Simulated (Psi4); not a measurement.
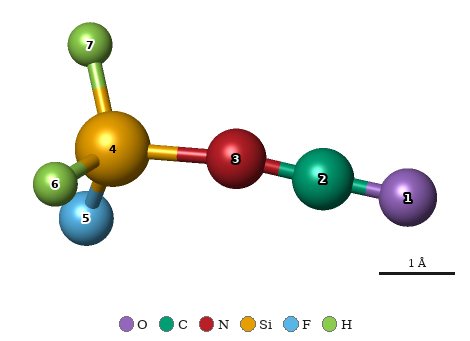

**Figure 1.** The structure (ball-and-stick view, seen at a tilt; atoms are numbered from 1 in the order of the input).

# Single-point calculation of CH₂FNOSi (charge +1) (part 1 of 2)

The run: single-point calculation of CH₂FNOSi, charge +1, multiplicity 2. Method and program: revPBE/cc-pVDZ, UKS (Psi4 1.11).

The geometry is that of the parent species in another charge or spin state. The geometry comes from this level: PBE0-D4/def2-TZVP.

Input (job.py)
```python
import psi4

psi4.set_memory('2200 MB')
psi4.set_num_threads(1)
psi4.core.set_output_file('output.dat', False)

with open('ch2fnosi.xyz') as f:
    atoms = ''.join(f.readlines()[2:])
mol = psi4.geometry('1 2\n' + atoms + 'symmetry c1')

options = {'basis': 'cc-pVDZ', 'reference': 'uks', 'puream': True, 'e_convergence': 1e-09, 'd_convergence': 1e-08, 'scf_type': 'pk', 'dft_radial_points': 99, 'dft_spherical_points': 590, 'maxiter': 100}
psi4.set_options(options)

E, wfn = psi4.energy("revpbe", molecule=mol, return_wfn=True)
psi4.oeprop(wfn, "WIBERG_LOWDIN_INDICES", "MAYER_INDICES", "DIPOLE", title="REVPBE")
print(f'total energy {E:.8f} hartree = {E * 27.211386:.5f} eV')
```

File ch2fnosi.xyz
```
7
CH2FNOSi
O     -0.573800    -2.908000    -0.552000
C     -0.306900    -1.816900    -0.256100
N     -0.019000    -0.706200     0.076100
Si     0.212100     0.968300     0.188900
F     -0.420200     1.671000    -1.091000
H     -0.490300     1.470300     1.384800
H      1.659300     1.253600     0.203700
```

Run on 1 thread of Intel Xeon (Granite Rapids), 64 GiB of memory available, shared host.

Launch command:
```bash
python job.py
```

Log
```
=> Loading Basis Set <=

    Name: CC-PVDZ
    Role: ORBITAL
    Keyword: BASIS

         ---------------------------------------------------------
                                   SCF
                              UKS Reference
                        1 Threads,   2098 MiB Core
         ---------------------------------------------------------

  ==> Geometry <==

    Molecular point group: c1
    Full point group: C1

    Geometry (in Angstrom), charge = 1, multiplicity = 2:

       Center              X                  Y                   Z               Mass
    ------------   -----------------  -----------------  -----------------  -----------------
         O           -0.419959198292    -2.725303365267    -0.280777611830    15.994914619570
         C           -0.153059198292    -1.634203365267     0.015122388170    12.000000000000
         N            0.134840801708    -0.523503365267     0.347322388170    14.003074004430
         SI           0.365940801708     1.150996634733     0.460122388170    27.976926534650
         F           -0.266359198292     1.853696634733    -0.819777611830    18.998403162730
         H           -0.336459198292     1.652996634733     1.656022388170     1.007825032230
         H            1.813140801708     1.436296634733     0.474922388170     1.007825032230

  Running in c1 symmetry.

  Rotational constants: A =      0.49466  B =      0.06305  C =      0.05708 [cm^-1]
  Rotational constants: A =  14829.59271  B =   1890.31497  C =   1711.29137 [MHz]
  Nuclear repulsion =  204.922898825379804

  Charge       = 1
  Multiplicity = 2
  Electrons    = 45
  Nalpha       = 23
  Nbeta        = 22

  ==> Algorithm <==

  SCF Algorithm Type is PK.
  DIIS enabled.
  MOM disabled.
  Fractional occupation disabled.
  Guess Type is SAD.
  Energy threshold   = 1.00e-09
  Density threshold  = 1.00e-08
  Integral threshold = 1.00e-12

  ==> Primary Basis <==

  Basis Set: CC-PVDZ
    Blend: CC-PVDZ
    Number of shells: 38
    Number of basis functions: 84
    Number of Cartesian functions: 89
    Spherical Harmonics?: true
    Max angular momentum: 2

  ==> DFT Potential <==

   => LibXC <=

    Version 7.1.2

   => Composite Functional: REVPBE <=

    revPBE GGA Exchange-Correlation Functional

    Deriv               =              1
    GGA                 =           TRUE
    Meta                =          FALSE

    Exchange Hybrid     =          FALSE
    MP2 Hybrid          =          FALSE

   => Exchange Functionals <=

    1.0000   XC_GGA_X_PBE_R

   => Correlation Functionals <=

    1.0000     XC_GGA_C_PBE

   => LibXC Density Thresholds  <==

    XC_GGA_C_PBE:  1.00E-12
    XC_GGA_X_PBE_R:  1.00E-15

   => Molecular Quadrature <=

    Radial Scheme          =       TREUTLER
    Pruning Scheme         =           NONE
    Nuclear Scheme         =       TREUTLER

    Blocking Scheme        =         OCTREE
    BS radius alpha        =              1
    Pruning alpha          =              1
    Radial Points          =             99
    Spherical Points       =            590
    Total Points           =         389767
    Total Blocks           =           2835
    Max Points             =            256
    Max Functions          =             84
    Weights Tolerance      =       1.00E-15

  ==> Integral Setup <==

  Using in-core PK algorithm.
   Calculation information:
      Number of atoms:                   7
      Number of AO shells:              38
      Number of primitives:            148
      Number of atomic orbitals:        89
      Number of basis functions:        84

      Integral cutoff                 1.00e-12
      Number of threads:                 1

  Performing in-core PK
  Using 12748470 doubles for integral storage.
  We computed 244301 shell quartets total.
  Whereas there are 274911 unique shell quartets.

  ==> DiskJK: Disk-Based J/K Matrices <==

    J tasked:                  Yes
    K tasked:                   No
    wK tasked:                  No
    Memory [MiB]:              812
    Schwarz Cutoff:          1E-12

  Cached 100.0% of DFT collocation blocks in 0.744 [GiB].

  Minimum eigenvalue in the overlap matrix is 4.7129679655E-03.
  Reciprocal condition number of the overlap matrix is 1.2047076265E-03.
    Using symmetric orthogonalization.

  ==> Pre-Iterations <==

  SCF Guess: Superposition of Atomic Densities via on-the-fly atomic UHF (no occupation information).

   -------------------------
    Irrep   Nso     Nmo
   -------------------------
     A         84      84
   -------------------------
    Total      84      84
   -------------------------

  ==> Iterations <==

                        Total Energy        Delta E     RMS |[F,P]|

   @UKS iter SAD:  -558.18145805357540   -5.58181e+02   0.00000e+00
   @UKS iter   1:  -557.97544101179903    2.06017e-01   8.39217e-03 ADIIS/DIIS
   @UKS iter   2:  -557.33548237391869    6.39959e-01   1.52461e-02 ADIIS/DIIS
   @UKS iter   3:  -558.17212533220743   -8.36643e-01   1.84495e-03 ADIIS/DIIS
   @UKS iter   4:  -558.13285399076949    3.92713e-02   3.68084e-03 ADIIS/DIIS
   @UKS iter   5:  -558.18253299110643   -4.96790e-02   1.29785e-03 ADIIS/DIIS
   @UKS iter   6:  -558.18764817707597   -5.11519e-03   5.83610e-04 ADIIS/DIIS
   @UKS iter   7:  -558.18877030098724   -1.12212e-03   1.31437e-04 ADIIS/DIIS
   @UKS iter   8:  -558.18882106136277   -5.07604e-05   7.21050e-05 DIIS
   @UKS iter   9:  -558.18885080248788   -2.97411e-05   3.56892e-05 DIIS
   @UKS iter  10:  -558.18885931730870   -8.51482e-06   4.47091e-06 DIIS
   @UKS iter  11:  -558.18885944658825   -1.29280e-07   1.15069e-06 DIIS
   @UKS iter  12:  -558.18885945207694   -5.48869e-09   5.17187e-07 DIIS
   @UKS iter  13:  -558.18885945340287   -1.32593e-09   9.20277e-08 DIIS
   @UKS iter  14:  -558.18885945343504   -3.21734e-11   3.02254e-08 DIIS
   @UKS iter  15:  -558.18885945344005   -5.00222e-12   1.34025e-08 DIIS
   @UKS iter  16:  -558.18885945344141   -1.36424e-12   3.43393e-09 DIIS
  Energy and wave function converged.

  ==> Post-Iterations <==

   Electrons on quadrature grid:
      Nalpha   =   22.9999993128 ; deviation = -6.872e-07
      Nbeta    =   21.9999993617 ; deviation = -6.383e-07
      Ntotal   =   44.9999986745 ; deviation = -1.326e-06

   @Spin Contamination Metric:   4.856118506E-03
   @S^2 Expected:                7.500000000E-01
   @S^2 Observed:                7.548561185E-01
   @S   Expected:                5.000000000E-01
   @S   Observed:                5.000000000E-01

    Orbital Energies [Eh]
    ---------------------

    Alpha Occupied:

       1A    -65.759051     2A    -24.504147     3A    -19.110127
       4A    -14.319703     5A    -10.304813     6A     -5.376957
       7A     -3.785112     8A     -3.782600     9A     -3.780810
      10A     -1.313558    11A     -1.294775    12A     -1.147066
      13A     -0.841635    14A     -0.705356    15A     -0.690399
      16A     -0.685040    17A     -0.674887    18A     -0.624934
      19A     -0.623701    20A     -0.575957    21A     -0.566745
      22A     -0.536259    23A     -0.536112

    Alpha Virtual:

      24A     -0.263118    25A     -0.255318    26A     -0.203158
      27A     -0.178672    28A     -0.168403    29A     -0.113550
      30A     -0.093296    31A      0.004320    32A      0.017200
      33A      0.055748    34A      0.100484    35A      0.108860
      36A      0.139685    37A      0.164798    38A      0.187240
      39A      0.217845    40A      0.249517    41A      0.256441
      42A      0.383105    43A      0.453820    44A      0.490920
      45A      0.531564    46A      0.576612    47A      0.583857
      48A      0.598040    49A      0.744887    50A      0.745218
      51A      0.791167    52A      0.797337    53A      0.813634
      54A      0.895176    55A      0.917212    56A      0.943242
      57A      1.004386    58A      1.016641    59A      1.091466
      60A      1.112739    61A      1.157990    62A      1.195655
      63A      1.255921    64A      1.263432    65A      1.470938
      66A      1.471399    67A      1.603070    68A      1.687205
      69A      1.689195    70A      1.929670    71A      1.931313
      72A      1.996005    73A      2.252976    74A      2.253142
      75A      2.387009    76A      2.587247    77A      2.938196
      78A      2.955458    79A      3.125524    80A      3.241604
      81A      3.243037    82A      3.303256    83A      3.317622
      84A      3.519332

    Beta Occupied:

       1A    -65.759057     2A    -24.502767     3A    -19.104141
       4A    -14.313173     5A    -10.306000     6A     -5.377044
       7A     -3.785315     8A     -3.782885     9A     -3.780503
      10A     -1.310525    11A     -1.283903    12A     -1.131961
      13A     -0.836421    14A     -0.697249    15A     -0.676851
      16A     -0.671458    17A     -0.670318    18A     -0.617480
      19A     -0.610100    20A     -0.570909    21A     -0.544168
      22A     -0.528292

    Beta Virtual:

      23A     -0.504593    24A     -0.262542    25A     -0.243164
      26A     -0.199358    27A     -0.175070    28A     -0.157052
      29A     -0.101807    30A     -0.089450    31A      0.008109
      32A      0.024127    33A      0.061166    34A      0.100088
      35A      0.117057    36A      0.141768    37A      0.169852
      38A      0.192006    39A      0.220638    40A      0.250616
      41A      0.259643    42A      0.385979    43A      0.455239
      44A      0.501807    45A      0.553412    46A      0.581937
      47A      0.603530    48A      0.608616    49A      0.744667
      50A      0.745412    51A      0.797024    52A      0.818471
      53A      0.819203    54A      0.902498    55A      0.936491
      56A      0.959991    57A      1.007314    58A      1.019745
      59A      1.102066    60A      1.130241    61A      1.169373
      62A      1.211656    63A      1.278604    64A      1.288265
      65A      1.495271    66A      1.497192    67A      1.627445
      68A      1.698202    69A      1.714356    70A      1.934555
      71A      1.951462    72A      1.999401    73A      2.273965
      74A      2.274896    75A      2.397794    76A      2.593115
      77A      2.956380    78A      2.958344    79A      3.133746
      80A      3.246438    81A      3.247861    82A      3.307969
      83A      3.318364    84A      3.521368

    Final Occupation by Irrep:
              A
    DOCC [    22 ]
    SOCC [     1 ]
    NA   [    23 ]
    NB   [    22 ]

  @UKS Final Energy:  -558.18885945344141

   => Energetics <=
```

The Psi4 run behind this (7 atoms in its input) took 20 s (wall time) on one thread of Intel Xeon 6975P-C (Granite Rapids). The machine was shared with other jobs.
